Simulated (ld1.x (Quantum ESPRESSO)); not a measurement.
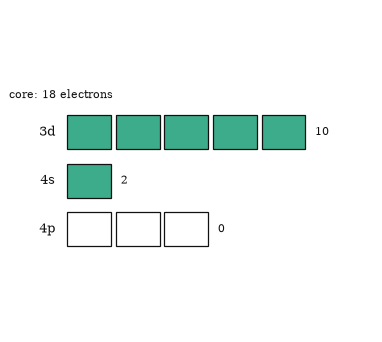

The valence shells of the reference configuration: a box for each of the 2l + 1 orbitals, shaded by the share of the shell that is filled, with the electron count at the right.

# Zn: pseudopotential generation (part 1 of 2)

- system: zinc (Zn, Z = 30), core [Ar], reference valence 3d10 4s2 4p0, valence charge 12.
- method: RRKJ potential, PBE, scalar-relativistic, made with ld1.x (Quantum ESPRESSO) 7.5

**Input**
```
 &input
   title='Zn', zed=30., rel=1, dft='PBE', iswitch=3,
   config='[Ar] 3d10 4s2 4p0',
   nld=3, rlderiv=3.50, eminld=-3.0, emaxld=5.0, deld=0.02
 /
 &inputp
   pseudotype=2, tm=.false., rho0=0.005, lloc=-1, rcloc=0.80,
   nlcc=.false.,
   file_pseudopw='Zn.UPF', file_wfcaegen='ae.wfc', file_wfcncgen='nc.wfc', file_beta='beta', file_chi='chi'
 /
3
4S  1  0   2.00   0.00  2.00  2.00  0.0
4P  2  1   0.00   0.00  3.20  3.20  0.0
3D  3  2  10.00   0.00  1.05  1.05  0.0
 &test
   configts(1)='3d10 4s2 4p0'
 /
```

**Input of the test run**
```
 &input
   title='Zn', zed=30., rel=1, dft='PBE', iswitch=2,
   config='[Ar] 3d10 4s2 4p0'
 /
 &test
   file_pseudo='Zn.UPF', nconf=8,
   configts(1)='3d10 4s2 4p0',
   configts(2)='3d10 4s1 4p0',
   configts(3)='3d10 4s0 4p0',
   configts(4)='3d9 4s0 4p0',
   configts(5)='3d9 4s2 4p0',
   configts(6)='3d10 4s0 4p1',
   configts(7)='3d10 4s0 4p2',
   configts(8)='3d10 4s1.5 4p0'
 /
```

Hardware: 1 CPU thread, shared host.

Run as:
```bash
ld1.x < Zn.in > Zn.out
```

**Output**
```
     Program LD1 v.7.5
     --------------------------- All-electron run ----------------------------

     Zn
     scalar relativistic calculation

     atomic number is 30.00
     dft =PBE   lsd =0 sic =0 latt =0  beta=0.20 tr2=1.0E-14
     Exchange-correlation= PBE
                           (   1   4   3   4   0   0   0)
     mesh =1201 r(mesh) =  99.36527 a.u. xmin = -7.00 dx = 0.01250
     1 Ry =  13.60569312 eV, c = 137.03599908

     n l     nl                  e(Ry)          e(Ha)          e(eV)
     1 0     1S 1( 2.00)      -700.1289      -350.0645     -9525.7391
     2 0     2S 1( 2.00)       -85.1358       -42.5679     -1158.3320
     2 1     2P 1( 6.00)       -73.7947       -36.8974     -1004.0284
     3 0     3S 1( 2.00)        -9.4984        -4.7492      -129.2320
     3 1     3P 1( 6.00)        -6.1299        -3.0650       -83.4022
     3 2     3D 1(10.00)        -0.7453        -0.3726       -10.1401
     4 0     4S 1( 2.00)        -0.4394        -0.2197        -5.9784
     4 1     4P 1( 0.00)        -0.0820        -0.0410        -1.1157

     final scf error:  2.0E-15 reached in  27 iterations

     Etot =   -3592.040867 Ry,   -1796.020433 Ha,  -48872.205716 eV

     Ekin =    3649.231452 Ry,    1824.615726 Ha,   49650.323265 eV
     Encl =   -8655.752198 Ry,   -4327.876099 Ha, -117767.508157 eV
     Eh   =    1557.506062 Ry,     778.753031 Ha,   21190.949512 eV
     Exc  =    -143.026182 Ry,     -71.513091 Ha,   -1945.970336 eV

     normalization and overlap integrals

     s(1S/1S) =  1.000000  <r> =   0.0503  <r2> =    0.0034  r(max) =   0.0329
     s(2S/2S) =  1.000000  <r> =   0.2262  <r2> =    0.0604  r(max) =   0.1894
     s(2P/2P) =  1.000000  <r> =   0.1983  <r2> =    0.0482  r(max) =   0.1513
     s(3S/3S) =  1.000000  <r> =   0.6810  <r2> =    0.5360  r(max) =   0.5908
     s(3P/3P) =  1.000000  <r> =   0.7133  <r2> =    0.6015  r(max) =   0.5908
     s(3D/3D) =  1.000000  <r> =   0.9115  <r2> =    1.1324  r(max) =   0.5691
     s(4S/4S) =  1.000000  <r> =   2.6547  <r2> =    8.2934  r(max) =   2.0882
     s(4P/4P) =  1.000000  <r> =   4.3426  <r2> =   23.2889  r(max) =   3.0765

     ------------------------ End of All-electron run ------------------------

     --------------------- Generating NC pseudopotential ---------------------

      Generating local potential from pseudized AE potential:
      Matching radius rcloc =   0.8000

      Local pseudo, rcloc= 0.798 Estimated cut-off energy=    39.08 Ry

      Wfc   4S  rcut= 2.011  Estimated cut-off energy=       10.86 Ry
      Using 4 Bessel functions for this wfc, rho(0) = 0.005
      This function has    0 nodes for 0 < r <    2.011

      Wfc   4P  rcut= 3.234  Estimated cut-off energy=       16.63 Ry
      This function has    0 nodes for 0 < r <    3.234

      Wfc   3D  rcut= 1.050  Estimated cut-off energy=      211.89 Ry
      This function has    0 nodes for 0 < r <    1.050

     ------------------- End of pseudopotential generation -------------------

     --------------------------- All-electron run ----------------------------

     Zn
     scalar relativistic calculation

     atomic number is 30.00
     dft =PBE   lsd =0 sic =0 latt =0  beta=0.20 tr2=1.0E-14
     Exchange-correlation= PBE
                           (   1   4   3   4   0   0   0)
     mesh =1201 r(mesh) =  99.36527 a.u. xmin = -7.00 dx = 0.01250
     1 Ry =  13.60569312 eV, c = 137.03599908

     n l     nl                  e(Ry)          e(Ha)          e(eV)
     1 0     1S 1( 2.00)      -700.1289      -350.0645     -9525.7391
     2 0     2S 1( 2.00)       -85.1358       -42.5679     -1158.3320
     2 1     2P 1( 6.00)       -73.7947       -36.8974     -1004.0284
     3 0     3S 1( 2.00)        -9.4984        -4.7492      -129.2320
     3 1     3P 1( 6.00)        -6.1299        -3.0650       -83.4022
     3 2     3D 1(10.00)        -0.7453        -0.3726       -10.1401
     4 0     4S 1( 2.00)        -0.4394        -0.2197        -5.9784
     4 1     4P 1( 0.00)        -0.0820        -0.0410        -1.1157

     final scf error:  2.0E-15 reached in  27 iterations

     Etot =   -3592.040867 Ry,   -1796.020433 Ha,  -48872.205716 eV

     Ekin =    3649.231452 Ry,    1824.615726 Ha,   49650.323265 eV
     Encl =   -8655.752198 Ry,   -4327.876099 Ha, -117767.508157 eV
     Eh   =    1557.506062 Ry,     778.753031 Ha,   21190.949512 eV
     Exc  =    -143.026182 Ry,     -71.513091 Ha,   -1945.970336 eV

     normalization and overlap integrals

     s(1S/1S) =  1.000000  <r> =   0.0503  <r2> =    0.0034  r(max) =   0.0329
     s(2S/2S) =  1.000000  <r> =   0.2262  <r2> =    0.0604  r(max) =   0.1894
     s(2P/2P) =  1.000000  <r> =   0.1983  <r2> =    0.0482  r(max) =   0.1513
     s(3S/3S) =  1.000000  <r> =   0.6810  <r2> =    0.5360  r(max) =   0.5908
     s(3P/3P) =  1.000000  <r> =   0.7133  <r2> =    0.6015  r(max) =   0.5908
     s(3D/3D) =  1.000000  <r> =   0.9115  <r2> =    1.1324  r(max) =   0.5691
     s(4S/4S) =  1.000000  <r> =   2.6547  <r2> =    8.2934  r(max) =   2.0882
     s(4P/4P) =  1.000000  <r> =   4.3426  <r2> =   23.2889  r(max) =   3.0765

     ------------------------ End of All-electron run ------------------------

     Computing logarithmic derivative in   3.50809
     Computing logarithmic derivative in   3.50809
     Computing the partial wave expansion
     R is outside the sphere for l=    0 j= 0.00
     R is outside the sphere for l=    1 j= 0.00
     R is outside the sphere for l=    2 j= 0.00

     ---------------------- Testing the pseudopotential ----------------------

     Zn
     scalar relativistic calculation

     atomic number is 30.00   valence charge is 12.00
     dft =PBE   lsd =0 sic =0 latt =0  beta=0.20 tr2=1.0E-14
     mesh =1201 r(mesh) =  99.36527 xmin = -7.00 dx = 0.01250

     n l     nl             e AE (Ry)        e PS (Ry)    De AE-PS (Ry)
     3 2     3D   1(10.00)       -0.74529       -0.74529        0.00001
     1 0     4S   1( 2.00)       -0.43941       -0.43941        0.00000
     2 1     4P   1( 0.00)       -0.08200       -0.08200        0.00000

     eps = 6.0E-16  iter =  8

     Etot =   -3592.040867 Ry,   -1796.020433 Ha,  -48872.205716 eV
     Etotps =  -122.387082 Ry,     -61.193541 Ha,   -1665.161080 eV

     Ekin =     176.614931 Ry,      88.307466 Ha,    2402.968554 eV
     Encl =    -365.946333 Ry,    -182.973166 Ha,   -4978.953506 eV
     Ehrt =     119.426010 Ry,      59.713005 Ha,    1624.873645 eV
     Ecxc =     -18.121010 Ry,      -9.060505 Ha,    -246.548898 eV
     Epseu=     -34.360681 Ry,     -17.180340 Ha,    -467.500876 eV

     ---------------------- End of pseudopotential test ----------------------
```

**Output of the test run (extracts)**
```
     ---------------------- Testing the pseudopotential ----------------------

     Zn
     scalar relativistic calculation

     atomic number is 30.00   valence charge is 12.00
     dft =PBE   lsd =0 sic =0 latt =0  beta=0.20 tr2=1.0E-14
     mesh =1201 r(mesh) =  99.36527 xmin = -7.00 dx = 0.01250

     n l     nl             e AE (Ry)        e PS (Ry)    De AE-PS (Ry)
     3 2     3D   1(10.00)       -0.74529       -0.74529        0.00001
     1 0     4S   1( 2.00)       -0.43941       -0.43941        0.00000
     2 1     4P   1( 0.00)       -0.08200       -0.08200        0.00000

     eps = 6.4E-15  iter = 30

     Etot =   -3592.040867 Ry,   -1796.020433 Ha,  -48872.205716 eV
     Etotps =  -122.387082 Ry,     -61.193541 Ha,   -1665.161086 eV

     Ekin =     176.614931 Ry,      88.307465 Ha,    2402.968548 eV
     Encl =    -365.946333 Ry,    -182.973167 Ha,   -4978.953508 eV
     Ehrt =     119.426010 Ry,      59.713005 Ha,    1624.873647 eV
     Ecxc =     -18.121010 Ry,      -9.060505 Ha,    -246.548898 eV
     Epseu=     -34.360681 Ry,     -17.180340 Ha,    -467.500875 eV

     ---------------------- End of pseudopotential test ----------------------

     ---------------------- Testing the pseudopotential ----------------------

     Zn
     scalar relativistic calculation

     atomic number is 30.00   valence charge is 12.00
     dft =PBE   lsd =0 sic =0 latt =0  beta=0.20 tr2=1.0E-14
     mesh =1201 r(mesh) =  99.36527 xmin = -7.00 dx = 0.01250

     n l     nl             e AE (Ry)        e PS (Ry)    De AE-PS (Ry)
     3 2     3D   1(10.00)       -1.45234       -1.44718       -0.00516  !
     1 0     4S   1( 1.00)       -1.02881       -1.02806       -0.00075
     2 1     4P   1( 0.00)       -0.57164       -0.57119       -0.00045

     eps = 1.5E-15  iter = 28

     Etot =   -3591.314101 Ry,   -1795.657050 Ha,  -48862.317563 eV
     Etotps =  -121.660468 Ry,     -60.830234 Ha,   -1655.274998 eV
     dEtot_ae =       0.726766 Ry
     dEtot_ps =       0.726614 Ry,   Delta E=       0.000152 Ry

     Ekin =     177.538983 Ry,      88.769491 Ha,    2415.540914 eV
     Encl =    -357.966344 Ry,    -178.983172 Ha,   -4870.380221 eV
     Ehrt =     111.404315 Ry,      55.702158 Ha,    1515.732924 eV
     Ecxc =     -17.718777 Ry,      -8.859388 Ha,    -241.076240 eV
     Epseu=     -34.918645 Ry,     -17.459323 Ha,    -475.092374 eV

     ---------------------- End of pseudopotential test ----------------------

     ---------------------- Testing the pseudopotential ----------------------

     Zn
     scalar relativistic calculation

     atomic number is 30.00   valence charge is 12.00
     dft =PBE   lsd =0 sic =0 latt =0  beta=0.20 tr2=1.0E-14
     mesh =1201 r(mesh) =  99.36527 xmin = -7.00 dx = 0.01250

     n l     nl             e AE (Ry)        e PS (Ry)    De AE-PS (Ry)
     3 2     3D   1(10.00)       -2.26787       -2.25307       -0.01480  !
     1 0     4S   1( 0.00)       -1.69262       -1.68757       -0.00505  !
     2 1     4P   1( 0.00)       -1.15083       -1.15083        0.00000

     eps = 4.7E-15  iter = 14

     Etot =   -3589.958585 Ry,   -1794.979293 Ha,  -48843.874834 eV
     Etotps =  -120.307318 Ry,     -60.153659 Ha,   -1636.864445 eV
     dEtot_ae =       2.082281 Ry
     dEtot_ps =       2.079765 Ry,   Delta E=       0.002517 Ry

     Ekin =     178.862513 Ry,      89.431257 Ha,    2433.548469 eV
     Encl =    -348.882195 Ry,    -174.441097 Ha,   -4746.784081 eV
     Ehrt =     102.895732 Ry,      51.447866 Ha,    1399.967752 eV
     Ecxc =     -17.305387 Ry,      -8.652694 Ha,    -235.451785 eV
     Epseu=     -35.877981 Ry,     -17.938991 Ha,    -488.144800 eV

     ---------------------- End of pseudopotential test ----------------------

     ---------------------- Testing the pseudopotential ----------------------

     Zn
     scalar relativistic calculation

     atomic number is 30.00   valence charge is 12.00
     dft =PBE   lsd =0 sic =0 latt =0  beta=0.20 tr2=1.0E-14
     mesh =1201 r(mesh) =  99.36527 xmin = -7.00 dx = 0.01250

     n l     nl             e AE (Ry)        e PS (Ry)    De AE-PS (Ry)
     3 2     3D   1( 9.00)       -3.72772       -3.72790        0.00019
     1 0     4S   1( 0.00)       -2.61361       -2.59616       -0.01745  !
     2 1     4P   1( 0.00)       -1.95828       -1.95828        0.00000

     eps = 1.5E-15  iter = 12

     Etot =   -3586.979404 Ry,   -1793.489702 Ha,  -48803.341013 eV
     Etotps =  -117.337035 Ry,     -58.668518 Ha,   -1596.451697 eV
     dEtot_ae =       5.061462 Ry
     dEtot_ps =       5.050047 Ry,   Delta E=       0.011415 Ry

     Ekin =     173.288295 Ry,      86.644148 Ha,    2357.707367 eV
     Encl =    -327.780255 Ry,    -163.890127 Ha,   -4459.677557 eV
     Ehrt =      88.507204 Ry,      44.253602 Ha,    1204.201851 eV
     Ecxc =     -16.018453 Ry,      -8.009227 Ha,    -217.942158 eV
     Epseu=     -35.333826 Ry,     -17.666913 Ha,    -480.741200 eV

     ---------------------- End of pseudopotential test ----------------------

     ---------------------- Testing the pseudopotential ----------------------

     Zn
     scalar relativistic calculation

     atomic number is 30.00   valence charge is 12.00
     dft =PBE   lsd =0 sic =0 latt =0  beta=0.20 tr2=1.0E-14
     mesh =1201 r(mesh) =  99.36527 xmin = -7.00 dx = 0.01250

     n l     nl             e AE (Ry)        e PS (Ry)    De AE-PS (Ry)
     3 2     3D   1( 9.00)       -1.93404       -1.95278        0.01875  !
     1 0     4S   1( 2.00)       -1.16804       -1.16262       -0.00542  !
     2 1     4P   1( 0.00)       -0.65977       -0.65977        0.00000

     eps = 4.8E-15  iter = 53

     Etot =   -3590.725187 Ry,   -1795.362593 Ha,  -48854.304978 eV
     Etotps =  -121.063116 Ry,     -60.531558 Ha,   -1647.147602 eV
     dEtot_ae =       1.315680 Ry
     dEtot_ps =       1.323967 Ry,   Delta E=      -0.008287 Ry

     Ekin =     171.252666 Ry,      85.626333 Ha,    2330.011219 eV
     Encl =    -348.312634 Ry,    -174.156317 Ha,   -4739.034815 eV
     Ehrt =     106.191454 Ry,      53.095727 Ha,    1444.808331 eV
     Ecxc =     -17.018995 Ry,      -8.509497 Ha,    -231.555221 eV
     Epseu=     -33.175606 Ry,     -16.587803 Ha,    -451.377116 eV

     ---------------------- End of pseudopotential test ----------------------

     ---------------------- Testing the pseudopotential ----------------------

     Zn
     scalar relativistic calculation

     atomic number is 30.00   valence charge is 12.00
     dft =PBE   lsd =0 sic =0 latt =0  beta=0.20 tr2=1.0E-14
     mesh =1201 r(mesh) =  99.36527 xmin = -7.00 dx = 0.01250

     n l     nl             e AE (Ry)        e PS (Ry)    De AE-PS (Ry)
     3 2     3D   1(10.00)       -1.58374       -1.57666       -0.00708  !
     1 0     4S   1( 0.00)       -1.11084       -1.10929       -0.00156
     2 1     4P   1( 1.00)       -0.63824       -0.63767       -0.00057

     eps = 6.7E-15  iter = 35

     Etot =   -3590.849298 Ry,   -1795.424649 Ha,  -48855.993599 eV
     Etotps =  -121.196261 Ry,     -60.598131 Ha,   -1648.959138 eV
     dEtot_ae =       1.191569 Ry
     dEtot_ps =       1.190821 Ry,   Delta E=       0.000747 Ry

     Ekin =     178.516859 Ry,      89.258430 Ha,    2428.845607 eV
     Encl =    -356.638283 Ry,    -178.319142 Ha,   -4852.311036 eV
     Ehrt =     109.999689 Ry,      54.999845 Ha,    1496.622012 eV
     Ecxc =     -17.617692 Ry,      -8.808846 Ha,    -239.700911 eV
     Epseu=     -35.456835 Ry,     -17.728417 Ha,    -482.414810 eV

     ---------------------- End of pseudopotential test ----------------------
```

(Continued in part 2.) Outcome of the run: generated, with a ghost state.

Cost: the run behind this took 2.3 s (wall time) on one thread (processor not recorded).
